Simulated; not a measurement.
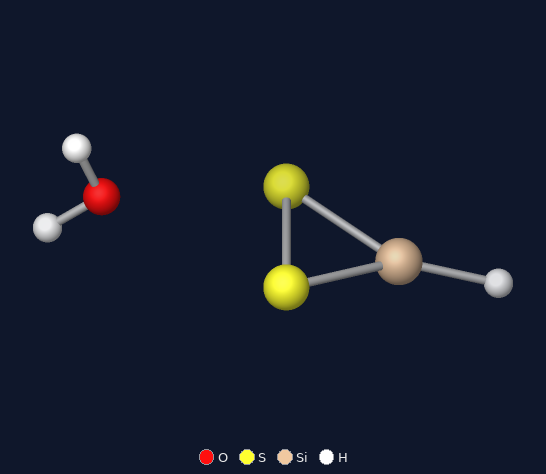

The species has charge +1 and is a spin singlet. Computed geometry: PBE0-D4/def2-TZVP optimisation. No frequency run is at hand to confirm it as a minimum. Level of theory: RKS PBE0-D4/def2-TZVPP.

What does the calculation give?

The species is H3OS2Si(+).
- HOMO energy (Kohn–Sham orbital): −12.23 eV
- LUMO energy (Kohn–Sham orbital): −8.10 eV
- HOMO–LUMO gap: 4.12 eV
- dispersion correction: −14.6 kJ/mol

Timing: the PBE0-D4/def2-TZVPP run behind this (7 atoms in its input) needed 3.6 s of wall time on 2 threads of Intel Xeon Platinum 8175M. The host was shared, so the time is rough. The program was a development build.
